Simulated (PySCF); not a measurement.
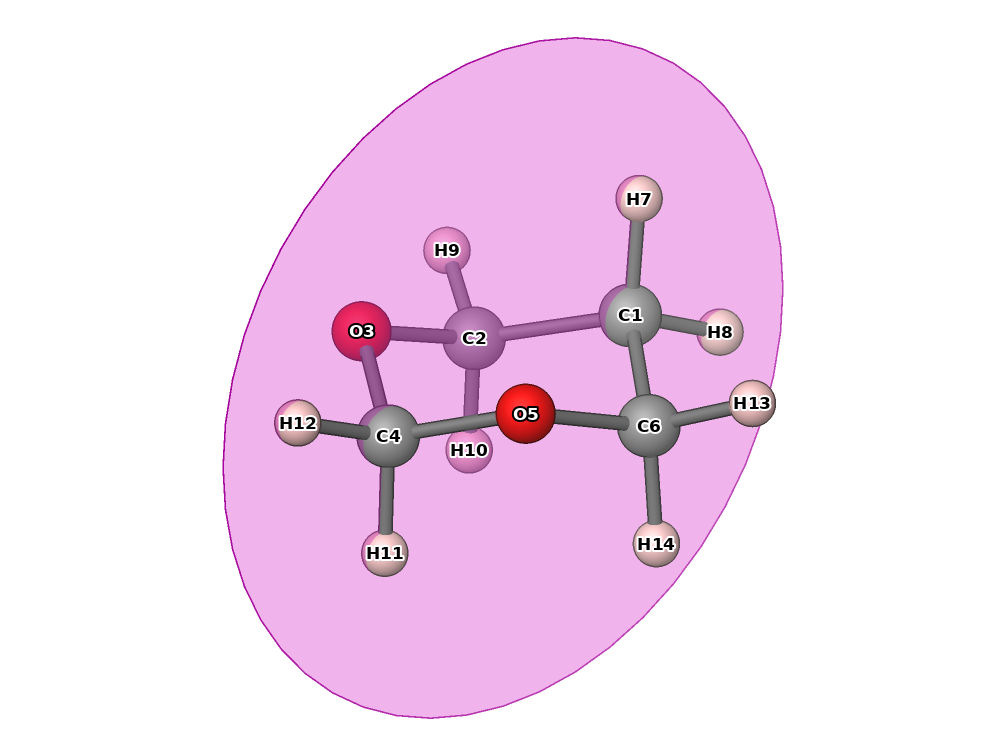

A disc through the centre of mass is drawn in. Atoms fade into the background with distance from the viewer. The computed structure is the end point of a PBE0-D3(BJ)/def2-SVP optimisation. No frequency run is at hand to confirm it as a minimum.

Is the plane of the disc a mirror plane of the structure?

Yes. The reflection leaves C1, C4, H7, H8, H11, H12 in place and moves C2 ↔ C6; O3 ↔ O5; H9 ↔ H13; H10 ↔ H14. The point group is Cs.

Cost: the PBE0-D3(BJ)/def2-SVP geometry optimisation behind this (14 atoms in its input) needed 33 s of wall time on one thread (processor not recorded).
